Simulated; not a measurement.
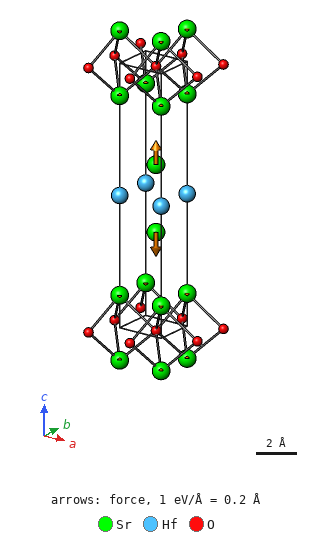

Starting geometry of a crystal of Sr$_{4}$HfO (a generated structure, set up in P-6m2) (coarse preliminary run) with the computed forces as orange arrows. The picture is a ball-and-stick view of the cell of the calculation, seen from a free direction.

Theory: DFT PBE, scalar-relativistic, plane waves, PAW.

Input
```yaml
crystal:
  lattice:
    - [3.42438079, 0.0, 0.0]
    - [-1.71219039, 2.96560075, 0.0]
    - [0.0, 0.0, 13.57151259]
  atoms:
    - { symbol: Sr, position: [0.66666667, 0.33333333, 0.62764102] }
    - { symbol: Sr, position: [0.0, 0.0, 0.87715101] }
    - { symbol: Sr, position: [0.0, 0.0, 0.12284899] }
    - { symbol: Sr, position: [0.66666667, 0.33333333, 0.37235898] }
    - { symbol: Hf, position: [0.0, 0.0, 0.5] }
    - { symbol: O, position: [0.66666667, 0.33333333, 0.0] }
basis:
  ecutwfc: 420
kpoints:
  mp_grid: { grid: [6, 6, 2] }
hamiltonian:
  xc: pbe
scf:
  occupations: { method: gaussian, width: 0.1 }
  lower_state_search: "off"
output:
  forces: true
  stress: true
  eigenvalues: true
relax:
  adjacent_minimum: "off"
  f_tol: 0.04
  max_steps: 70
  cell: { stress_tol: 0.4 }
```

Launched with:
```bash
dft run input.yaml --threads 1 --pin off --max-ram 2560MiB --backend cpu --events-out ev --progress --plain --runs-dir out
```

Q: What follows when this structure is relaxed?

A: It isn't relaxed: the largest force vector, on Sr atoms, is 6.46 eV/Å. The atoms end up moving mostly along the starting forces (cosine between the two patterns 0.93). The largest moves relative to the cell, 0.76 Å, are those of Sr1 and Sr4. Sr4 goes along −c. Hf and O stay in place. The drawn cell changes as follows: a = b 3.424 → 3.718 Å (+8.6 %), c 13.572 → 16.124 Å (+18.8 %); the volume changes by +40.1 %. Some distances before and after: Sr1–Sr4 3.465 → 5.640 Å, Sr1–Hf5 2.629 → 3.544 Å, Sr1–Sr1 3.424 → 3.718 Å, Hf5–Hf5 3.424 → 3.718 Å. Among the angles between lasting bonds that change: Sr2–O6–Sr3 80.3° → 72.9°, O6–Sr2–O6 82.9° → 88.3°, Sr2–O6–Sr2 82.9° → 88.3°. The space group stays P-6m2 (No. 187). The energy falls by 1151 meV per atom in 8 accepted moves (10 points after the start). Largest force component: 6.5 eV/Å at the start, 0.011 eV/Å at the end. The pressure goes from 23.19 to −0.04 GPa. The SCF was repeated twice at an unchanged geometry on a basis and grid sized afresh for the cell, which shifted the energy by 23.8 meV per atom at most.

The PBE cell relaxation behind this (6 atoms in its input) took 2 min of wall time on one thread of Intel Xeon at 2.7 GHz, with a peak memory of 0.47 GiB. The host was shared with other jobs. The program was a development build.
